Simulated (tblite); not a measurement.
**C$_{5}$H$_{4}$F$_{3}$O$_{2}$: geometry relaxation**

The run: geometry relaxation of C$_{5}$H$_{4}$F$_{3}$O$_{2}$, multiplicity 2. Method and program: GFN2-xTB geometry optimisation, gas phase (tblite 0.8.0).

It belongs to a series of runs on one base structure; here: H removed from O.

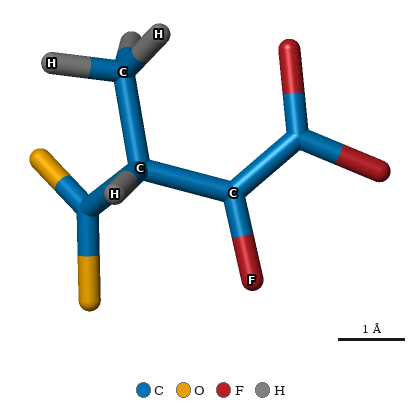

*The structure as given in the input (stick view, seen at a tilt).*

### Summary

```tsv
quantity	value
outcome	converged
total energy	−953.2323 eV
hardware	1 CPU thread, shared host
wall time	1.9 s
peak memory	0.18 GiB
```

### Input
```
{"job": {"kind": "relax", "xc": "GFN2-xTB", "basis": "xTB"}, "charge": 0, "multiplicity": 2}
C     -0.909100    -1.069900     0.049900
C     -0.494600     0.331500    -0.290100
C     -0.956300     1.214200     0.820600
O     -0.712200     2.600200     0.775900
O     -1.596600     0.671400     1.762400
C      0.963400     0.498900    -0.493500
F      1.399900     1.745800    -0.837300
C      1.865000    -0.464600    -0.362400
F      1.592100    -1.742500    -0.035000
F      3.159800    -0.133700    -0.593500
H     -2.046600    -1.076200    -0.001900
H     -0.613200    -1.820000    -0.701400
H     -0.625800    -1.395400     1.083300
H     -1.026700     0.639800    -1.199200
```

The first line tells a small driver script what to run in tblite; the rest is the geometry in Å.

Command:
```bash
OMP_NUM_THREADS=1 python <driver script> task.json out
```

### Output
```
step      E/eV     max force
  0    -950.26690    8.129
  1    -951.66697    4.047
  2    -951.36492   14.009
  3    -952.02331    1.597
  4    -952.12884    1.358
  5    -952.34383    1.677
  6    -952.45448    1.625
  7    -952.59608    1.034
  8    -952.68663    1.692
  9    -952.76408    1.094
 10    -952.85792    1.450
 11    -952.91699    0.623
 12    -952.97041    1.099
 13    -953.00840    0.737
 14    -953.03208    0.394
 15    -953.04775    0.369
 16    -953.06176    0.517
 17    -953.07768    0.449
 18    -953.09192    0.300
 19    -953.10375    0.277
 20    -953.11480    0.389
 21    -953.12436    0.292
 22    -953.13011    0.184
 23    -953.13408    0.173
 24    -953.13801    0.284
 25    -953.14110    0.245
 26    -953.14284    0.111
 27    -953.14402    0.103
 28    -953.14536    0.144
 29    -953.14693    0.174
 30    -953.14827    0.115
 31    -953.14922    0.078
 32    -953.15012    0.096
 33    -953.15131    0.159
 34    -953.15281    0.155
 35    -953.15433    0.132
 36    -953.15573    0.129
 37    -953.15735    0.141
 38    -953.15905    0.138
 39    -953.16034    0.088
 40    -953.16111    0.054
 41    -953.16156    0.048
 42    -953.16184    0.042
 43    -953.16201    0.027
 44    -953.16212    0.026
 45    -953.16221    0.028
 46    -953.16229    0.029
 47    -953.16239    0.029
 48    -953.16250    0.028
 49    -953.16263    0.027
 50    -953.16277    0.032
 51    -953.16291    0.033
 52    -953.16307    0.033
 53    -953.16332    0.039
 54    -953.16370    0.047
 55    -953.16420    0.065
 56    -953.16461    0.068
 57    -953.16481    0.129
 58    -953.16512    0.046
 59    -953.16529    0.066
 60    -953.16546    0.050
 61    -953.16558    0.041
 62    -953.16572    0.037
 63    -953.16598    0.053
 64    -953.16648    0.084
 65    -953.16719    0.090
 66    -953.16783    0.095
 67    -953.14849    1.467
 68    -953.16832    0.068
 69    -953.16859    0.056
 70    -953.16984    0.241
 71    -953.17025    0.092
 72    -953.17060    0.043
 73    -953.17086    0.073
 74    -953.17100    0.053
 75    -953.17129    0.052
 76    -953.17159    0.135
 77    -953.17190    0.138
 78    -953.17229    0.166
 79    -953.17249    0.286
 80    -953.17326    0.111
 81    -953.17389    0.051
 82    -953.17455    0.135
 83    -953.17492    0.117
 84    -953.17555    0.165
 85    -953.17632    0.083
 86    -953.17557    0.551
 87    -953.17749    0.093
 88    -953.17831    0.049
 89    -953.16205    1.602
 90    -953.17966    0.195
 91    -953.18047    0.138
 92    -953.17272    1.402
 93    -953.18184    0.118
 94    -953.18270    0.077
 95    -953.17358    1.178
 96    -953.18349    0.085
 97    -953.18395    0.080
 98    -953.18408    0.382
 99    -953.18468    0.111
100    -953.18485    0.123
101    -953.18521    0.162
102    -953.18543    0.108
103    -953.18583    0.043
104    -953.18603    0.070
105    -953.18628    0.100
106    -953.18647    0.086
107    -953.18680    0.055
108    -953.18710    0.050
109    -953.18757    0.142
110    -953.18782    0.136
111    -953.18863    0.221
112    -953.18951    0.166
113    -953.19082    0.239
114    -953.19180    0.308
115    -953.19246    0.402
116    -953.19369    0.220
117    -953.19419    0.086
118    -953.19462    0.140
119    -953.19494    0.090
120    -953.19540    0.119
121    -953.19556    0.094
122    -953.19574    0.072
123    -953.19586    0.050
124    -953.19594    0.045
125    -953.19602    0.034
126    -953.19609    0.067
127    -953.19617    0.043
128    -953.19626    0.044
129    -953.19639    0.046
130    -953.19650    0.028
131    -953.19659    0.025
132    -953.19663    0.047
133    -953.19667    0.032
134    -953.19670    0.018
135    -953.19673    0.011
136    -953.19674    0.014
137    -953.19675    0.020
138    -953.19677    0.029
139    -953.19678    0.031
140    -953.19681    0.036
141    -953.19685    0.032
142    -953.19695    0.056
143    -953.19716    0.054
144    -953.19759    0.110
145    -953.19816    0.150
146    -953.19880    0.229
147    -953.19974    0.082
148    -953.20046    0.194
149    -953.20111    0.234
150    -953.20181    0.092
151    -953.20229    0.148
152    -953.20280    0.059
153    -953.20341    0.161
154    -953.20398    0.087
155    -953.20435    0.160
156    -953.20453    0.163
157    -953.20525    0.171
158    -953.20532    0.068
159    -953.20571    0.054
160    -953.20589    0.156
161    -953.20612    0.115
162    -953.20664    0.120
163    -953.20711    0.042
164    -953.20203    0.879
165    -953.20755    0.075
166    -953.20784    0.055
167    -953.20296    0.840
168    -953.20818    0.048
169    -953.20843    0.047
170    -953.20279    0.909
171    -953.20868    0.034
172    -953.20889    0.018
173    -953.20167    0.990
174    -953.20909    0.024
175    -953.20926    0.016
176    -953.20179    1.009
177    -953.20946    0.016
178    -953.20964    0.020
179    -953.20348    0.963
180    -953.20987    0.021
181    -953.21006    0.032
182    -953.20426    0.954
183    -953.21032    0.034
184    -953.21053    0.046
185    -953.20528    0.922
186    -953.21081    0.050
187    -953.21104    0.063
188    -953.20576    0.941
189    -953.21136    0.064
190    -953.21161    0.079
191    -953.20715    0.875
192    -953.21198    0.085
193    -953.21226    0.095
194    -953.20765    0.909
195    -953.21268    0.091
196    -953.21298    0.103
197    -953.20964    0.808
198    -953.21351    0.104
199    -953.21387    0.113
200    -953.21022    0.858
201    -953.21446    0.098
202    -953.21485    0.110
203    -953.21250    0.738
204    -953.21561    0.109
205    -953.21607    0.115
206    -953.21303    0.819
207    -953.21686    0.087
208    -953.21735    0.101
209    -953.21526    0.711
210    -953.21827    0.090
211    -953.21881    0.100
212    -953.21583    0.802
213    -953.21965    0.071
214    -953.22014    0.078
215    -953.21687    0.794
216    -953.22086    0.074
217    -953.22127    0.073
218    -953.21639    0.942
219    -953.22175    0.067
220    -953.22204    0.049
221    -953.21931    0.674
222    -953.22241    0.044
223    -953.22260    0.053
224    -953.22256    0.276
225    -953.22293    0.067
226    -953.22303    0.072
227    -953.22321    0.183
228    -953.22342    0.073
229    -953.22360    0.024
230    -953.22397    0.033
231    -953.22403    0.194
232    -953.22444    0.057
233    -953.22467    0.039
234    -953.22284    0.489
235    -953.22501    0.089
236    -953.22522    0.074
237    -953.22251    0.628
238    -953.22573    0.044
239    -953.22600    0.027
240    -953.22636    0.173
241    -953.22659    0.064
242    -953.22670    0.035
243    -953.22689    0.018
244    -953.22694    0.027
245    -953.22705    0.035
246    -953.22716    0.095
247    -953.22727    0.070
248    -953.22739    0.045
249    -953.22751    0.052
250    -953.22762    0.047
251    -953.22769    0.046
252    -953.22781    0.024
253    -953.22800    0.051
254    -953.22816    0.042
255    -953.22822    0.049
256    -953.22829    0.031
257    -953.22839    0.018
258    -953.22847    0.021
259    -953.22853    0.032
260    -953.22864    0.036
261    -953.22877    0.050
262    -953.22892    0.054
263    -953.22888    0.137
264    -953.22918    0.059
265    -953.22930    0.045
266    -953.22939    0.064
267    -953.22952    0.040
268    -953.22960    0.045
269    -953.22976    0.034
270    -953.22984    0.041
271    -953.22995    0.049
272    -953.23004    0.059
273    -953.23013    0.053
274    -953.23017    0.053
275    -953.23020    0.020
276    -953.23023    0.056
277    -953.23027    0.049
278    -953.23033    0.058
279    -953.23040    0.054
280    -953.23048    0.044
281    -953.23056    0.029
282    -953.23066    0.023
283    -953.23077    0.035
284    -953.23090    0.040
285    -953.23104    0.035
286    -953.23118    0.029
287    -953.23132    0.033
288    -953.23146    0.042
289    -953.23164    0.050
290    -953.23179    0.095
291    -953.23187    0.102
292    -953.23209    0.022
293    -953.23217    0.017
294    -953.23222    0.012
295    -953.23225    0.012
296    -953.23227    0.008
```

### Trajectory as extended XYZ (Å, eV, eV/Å), 8 of the 297 frames kept, from step=0 to step=296
```
14
Properties=species:S:1:pos:R:3:forces:R:3 step=0 energy=-950.26690
C    -0.9091   -1.0699    0.0499   -1.8840  -1.3240   0.1580
C    -0.4946    0.3315   -0.2901    0.7290  -0.5310  -1.3110
C    -0.9563    1.2142    0.8206   -2.0450   6.1700   4.8820
O    -0.7122    2.6002    0.7759   -0.6220  -6.5440  -0.6360
O    -1.5966    0.6714    1.7624    1.9310   1.3790  -2.8130
C     0.9634    0.4989   -0.4935   -0.5510   1.3060  -0.1960
F     1.3999    1.7458   -0.8373   -0.3740  -1.1750   0.2460
C     1.8650   -0.4646   -0.3624    1.4740  -0.3950   0.0980
F     1.5921   -1.7425   -0.0350    1.1100   1.3510  -0.4260
F     3.1598   -0.1337   -0.5935   -1.0420  -1.2020   0.3530
H    -2.0466   -1.0762   -0.0019    1.2250  -0.0900   0.3480
H    -0.6132   -1.8200   -0.7014    0.1550   0.4190   0.3590
H    -0.6258   -1.3954    1.0833   -0.1330   0.2920  -1.0850
H    -1.0267    0.6398   -1.1992    0.0270   0.3450   0.0230
14
Properties=species:S:1:pos:R:3:forces:R:3 step=42 energy=-953.16184
C    -0.9540   -1.2832   -0.2262   -0.0060  -0.0080   0.0030
C    -0.3694   -0.0302   -0.7577    0.0010  -0.0280   0.0170
C    -1.2996    2.0441    1.6933   -0.0040  -0.0380   0.0120
O    -0.9456    2.9828    1.1467    0.0030   0.0410  -0.0100
O    -1.6562    1.1017    2.2363    0.0130  -0.0080  -0.0100
C     0.9758    0.2584   -0.7802   -0.0350   0.0070  -0.0040
F     1.3431    1.4580   -1.2905   -0.0070  -0.0160   0.0040
C     2.0298   -0.5137   -0.3454    0.0170  -0.0120  -0.0160
F     1.9046   -1.7342    0.1669   -0.0210   0.0140   0.0040
F     3.3015   -0.1484   -0.4132    0.0180   0.0010   0.0140
H    -2.0363   -1.2090   -0.1892   -0.0050   0.0070   0.0100
H    -0.6917   -2.1352   -0.8569    0.0230  -0.0010  -0.0040
H    -0.5791   -1.5061    0.7727    0.0030   0.0100  -0.0070
H    -1.0236    0.7145   -1.1788    0.0010   0.0320  -0.0150
14
Properties=species:S:1:pos:R:3:forces:R:3 step=85 energy=-953.17632
C    -0.9918   -1.3120   -0.2688    0.0060   0.0230   0.0040
C    -0.3811   -0.0926   -0.8475   -0.0110   0.0000  -0.0300
C    -1.1851    2.1331    1.7670   -0.0460  -0.0640   0.0250
O    -1.2536    3.2441    1.5125    0.0200   0.0750  -0.0190
O    -1.1299    1.0183    2.0208    0.0420   0.0000  -0.0040
C     0.9595    0.2196   -0.8271   -0.0320  -0.0140   0.0190
F     1.3240    1.3946   -1.3985    0.0130  -0.0460   0.0220
C     2.0014   -0.5056   -0.2933   -0.0270  -0.0240   0.0160
F     1.8431   -1.6796    0.3111    0.0100  -0.0080  -0.0050
F     3.2759   -0.1417   -0.3104   -0.0320   0.0240  -0.0080
H    -2.0738   -1.2572   -0.3398    0.0040  -0.0060  -0.0070
H    -0.6561   -2.2120   -0.7866    0.0390   0.0130  -0.0250
H    -0.7151   -1.4338    0.7780    0.0260   0.0190   0.0160
H    -1.0180    0.6246   -1.3395   -0.0110   0.0090  -0.0040
14
Properties=species:S:1:pos:R:3:forces:R:3 step=127 energy=-953.19617
C    -1.0442   -1.3881   -0.3647   -0.0010  -0.0080  -0.0040
C    -0.4432   -0.1735   -0.9613    0.0070  -0.0040   0.0010
C    -0.9247    2.2830    1.8378    0.0030   0.0410  -0.0140
O    -1.4192    3.3121    1.8831    0.0080  -0.0170   0.0070
O    -0.4346    1.2499    1.7890   -0.0010  -0.0210   0.0060
C     0.8792    0.1809   -0.8334   -0.0060   0.0050  -0.0020
F     1.2694    1.3399   -1.4186   -0.0090   0.0120  -0.0050
C     1.8883   -0.4845   -0.1756    0.0080  -0.0120   0.0050
F     1.7275   -1.6395    0.4611    0.0090  -0.0060   0.0050
F     3.1452   -0.0673   -0.1099   -0.0050  -0.0020   0.0130
H    -2.0853   -1.4808   -0.6569   -0.0040   0.0040  -0.0010
H    -0.5089   -2.2864   -0.6731    0.0080  -0.0060  -0.0020
H    -0.9867   -1.3496    0.7246    0.0060   0.0060   0.0030
H    -1.0635    0.5033   -1.5243   -0.0220   0.0080  -0.0120
14
Properties=species:S:1:pos:R:3:forces:R:3 step=169 energy=-953.20843
C    -0.9971   -1.6876   -0.6025   -0.0080   0.0030   0.0000
C    -0.5173   -0.3945   -1.1415   -0.0070   0.0010   0.0060
C    -0.5341    2.5475    1.9827    0.0000   0.0220   0.0030
O    -0.6781    3.6353    2.2994    0.0040   0.0250   0.0030
O    -0.3964    1.4557    1.6685   -0.0020  -0.0470  -0.0050
C     0.6675    0.2059   -0.7886    0.0000  -0.0050  -0.0050
F     0.9415    1.4101   -1.3496   -0.0020   0.0010   0.0060
C     1.6396   -0.2409    0.0787    0.0030   0.0000  -0.0110
F     1.6008   -1.4066    0.7150    0.0000   0.0010   0.0010
F     2.7450    0.4308    0.3735   -0.0030   0.0020   0.0040
H    -2.0549   -1.8146   -0.8120   -0.0090   0.0000  -0.0130
H    -0.4593   -2.5234   -1.0563    0.0120   0.0070   0.0040
H    -0.8349   -1.7497    0.4719    0.0070  -0.0070   0.0070
H    -1.1228    0.1316   -1.8614    0.0050  -0.0020  -0.0010
14
Properties=species:S:1:pos:R:3:forces:R:3 step=211 energy=-953.21881
C    -0.9006   -1.8990   -0.7821    0.0040   0.0040  -0.0010
C    -0.5612   -0.5256   -1.2184    0.0100   0.0070   0.0070
C    -0.2427    2.7138    2.0518    0.0000  -0.0010  -0.0030
O    -0.0131    3.7902    2.3602   -0.0130  -0.0890  -0.0320
O    -0.4800    1.6344    1.7492    0.0150   0.0930   0.0340
C     0.4691    0.2332   -0.7178   -0.0060  -0.0030  -0.0080
F     0.6164    1.4833   -1.2257   -0.0080  -0.0060   0.0060
C     1.3986   -0.0800    0.2497    0.0170   0.0010   0.0000
F     1.4796   -1.2509    0.8721    0.0050   0.0070  -0.0020
F     2.3384    0.7562    0.6764   -0.0280  -0.0150  -0.0040
H    -1.9500   -2.1041   -0.9786    0.0040  -0.0020   0.0010
H    -0.3110   -2.6353   -1.3351    0.0000   0.0120   0.0010
H    -0.6947   -2.0466    0.2748   -0.0050  -0.0060  -0.0010
H    -1.1497   -0.0700   -1.9987    0.0060  -0.0020   0.0020
14
Properties=species:S:1:pos:R:3:forces:R:3 step=254 energy=-953.22816
C    -0.7851   -1.9897   -0.9069    0.0010  -0.0050   0.0030
C    -0.6488   -0.5410   -1.1791   -0.0110   0.0030   0.0050
C    -0.0370    2.7458    1.9691   -0.0020   0.0400   0.0110
O     0.5109    3.7476    1.9562   -0.0010  -0.0040  -0.0040
O    -0.5939    1.7453    1.9934    0.0020  -0.0210  -0.0110
C     0.2720    0.2830   -0.5781   -0.0100   0.0040   0.0000
F     0.2543    1.5937   -0.9305    0.0030  -0.0040  -0.0040
C     1.2355   -0.0237    0.3571    0.0050  -0.0020  -0.0100
F     1.4531   -1.2380    0.8492    0.0150   0.0120  -0.0060
F     2.0712    0.8675    0.8793   -0.0040  -0.0200   0.0160
H    -1.7516   -2.3505   -1.2469    0.0010   0.0110  -0.0090
H    -0.0108   -2.5541   -1.4327    0.0000  -0.0020   0.0030
H    -0.6727   -2.2067    0.1534   -0.0010  -0.0100   0.0000
H    -1.2979   -0.0798   -1.9057    0.0020  -0.0040   0.0060
14
Properties=species:S:1:pos:R:3:forces:R:3 step=296 energy=-953.23227
C    -0.8019   -1.9864   -0.9242   -0.0010  -0.0030   0.0010
C    -0.6851   -0.5243   -1.1282    0.0000  -0.0020  -0.0040
C    -0.0204    2.8318    1.9240    0.0000   0.0070   0.0030
O     0.4257    3.8787    1.8278   -0.0010  -0.0060  -0.0020
O    -0.4746    1.7860    2.0321    0.0010  -0.0030   0.0020
C     0.2665    0.2651   -0.5281    0.0050   0.0010  -0.0040
F     0.2422    1.5927   -0.8082   -0.0030   0.0040  -0.0040
C     1.2699   -0.1047    0.3395   -0.0030   0.0020   0.0050
F     1.4903   -1.3505    0.7439   -0.0010   0.0010  -0.0010
F     2.1369    0.7411    0.8833    0.0020  -0.0020   0.0000
H    -1.6663   -2.3757   -1.4525    0.0000  -0.0020  -0.0010
H     0.0900   -2.5036   -1.2832   -0.0020   0.0000   0.0050
H    -0.8956   -2.2265    0.1355    0.0010  -0.0030   0.0000
H    -1.3782   -0.0242   -1.7840    0.0010   0.0060   0.0020
```

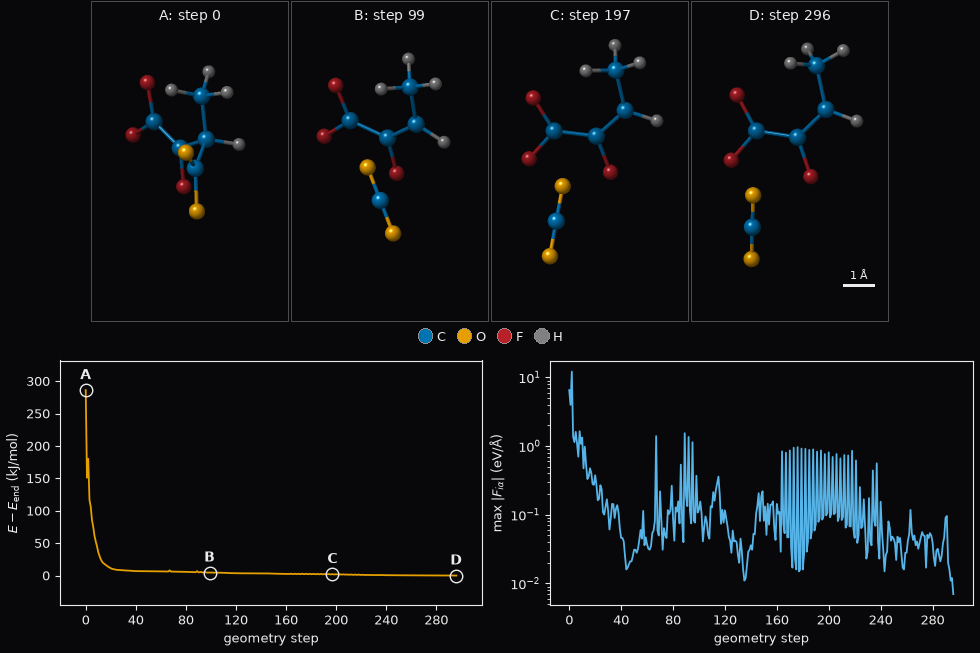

*Frames of the relaxation (ball-and-stick view, seen at an oblique angle) above the curves, on which the letters mark them (steps are counted from 0).*

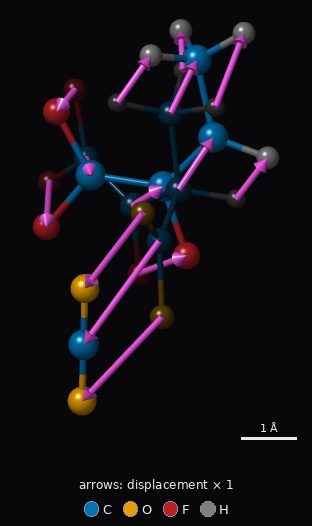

*Start (faint) and end (solid) with the displacements as pink arrows, at true length (ball-and-stick view, seen at an oblique angle). The two geometries are laid on each other by the best rigid fit.*

The atom that moves furthest after the best rigid fit is C3 (2.37 Å). By element the largest moves are C 2.37 Å, O 2.21 Å, H 1.64 Å, F 1.60 Å. Among the contacts that change: C2–C3 1.492 → 4.585 Å, C3–O4 1.408 → 1.142 Å, C3–O5 1.262 → 1.145 Å, C2–C6 1.482 → 1.374 Å. Bonds break: C2–C3 (1.49 → 4.58 Å). Among the angles that change: O4–C3–O5 122.4° → 179.3°, C1–C2–H14 108.4° → 119.4°, C1–C2–C6 114.1° → 124.2°. The energy falls by 286.1 kJ/mol in 296 geometry steps. Largest force component: 6.5 eV/Å at the start, 0.007 eV/Å at the end. (Atoms are counted from 1 in the order of the input.)

Hardware used: one thread of Arm Neoverse V1. The machine was shared with other jobs.
